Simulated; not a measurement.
The system is armchair germanene nanoribbon (N = 8, H edges).

The structure is that after relaxation.

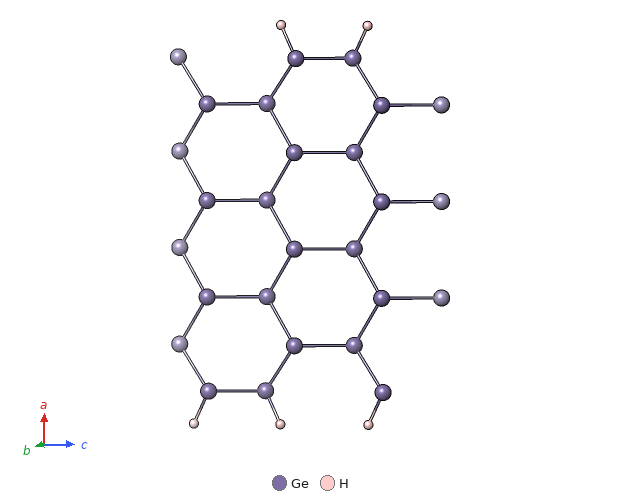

The structure (germanium purple, hydrogen pink). Some periodic images of atoms are drawn too.

The cell holds 20 atoms: 16 Ge and 4 H. Its edges and angles: a = 23.922 Å, b = 7.670 Å, c = 7.289 Å, α = 90.0°, β = 90.0°, γ = 90.0°. Vacuum lies along a and b. The structure's axis is c.

```xyz
20
Lattice="23.9220 0.0000 0.0000 0.0000 7.6700 0.0000 0.0000 0.0000 7.2885" Properties=species:S:1:pos:R:3
Ge    5.0730    4.1823    0.0755
Ge    8.9653    4.1558    7.3004
Ge   12.9534    4.1722    0.0154
Ge   16.9457    4.1782    0.0185
Ge    5.0730    3.4877    2.3540
Ge    8.9653    3.5142    2.4176
Ge   12.9534    3.4978    2.4142
Ge   16.9457    3.4918    2.4111
H    20.2113    3.8073    3.0488
H     3.7107    3.8627    3.0250
Ge    6.9763    4.1782    3.6627
Ge   10.9686    4.1722    3.6596
Ge   14.9567    4.1558    3.6561
Ge   18.8490    4.1823    3.7197
Ge    6.9763    3.4918    6.0553
Ge   10.9686    3.4978    6.0584
Ge   14.9567    3.5142    6.0619
Ge   18.8490    3.4877    5.9983
H     3.7107    3.8073    6.6931
H    20.2113    3.8627    6.6692
```

Computed with an electronic-structure code: DFT PBE, plane waves, PAW; relaxation at a fixed period. Run with stretch 1.04, cutoff 420 eV, 1×1×9 k-mesh, Fermi-Dirac occupations, smearing width 0.05 eV, PAW set soft 2. Values taken over the cell's volume include its vacuum.

**Question.** Give the electronic bands at this level of theory.

The 228 valence electrons fill 114 bands exactly, which allows a gap. On this path the gap is direct, 0.06 eV, with the valence top at Γ and the conduction bottom at Γ.

Electronic bands along the path, in eV, zero at the Fermi level; v1 is the highest filled band, c1 the lowest empty one:

```
point     v4     v3     v2     v1    c1    c2    c3    c4
    Γ  -0.93  -0.58  -0.57  -0.03  0.03  0.44  0.62  0.69
    Z  -1.40  -1.40  -1.09  -1.09  0.90  0.90  1.27  1.27
```

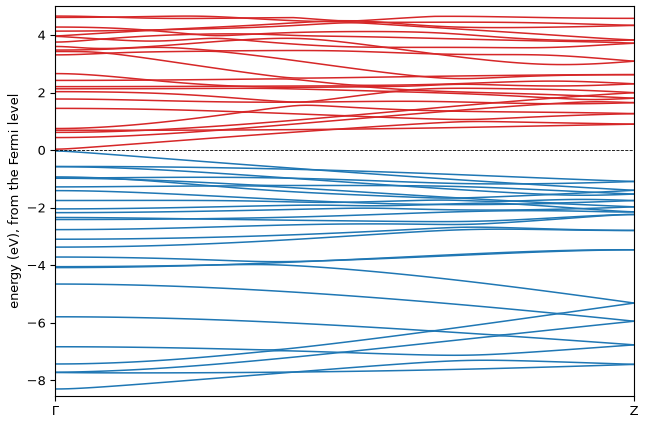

Electronic bands along the path; lines of filled and empty bands in two colours.

Run time: 3.7 min on 4 threads of Arm Neoverse V1, shared host (relaxation of atoms and bands, PBE, Ge4H, 20 atoms, k-mesh 1×1×9, cutoff 420 eV).

[Logs are printed without paths, hosts, clocks, repeated set-up lines and the standing remarks that a program may print on its own settings, such as how far it seeks lower states.]

[Hosts, paths, dates, database ids (printed as entryN), source tags and the programs' standing remarks are cut or masked in the printed files.]
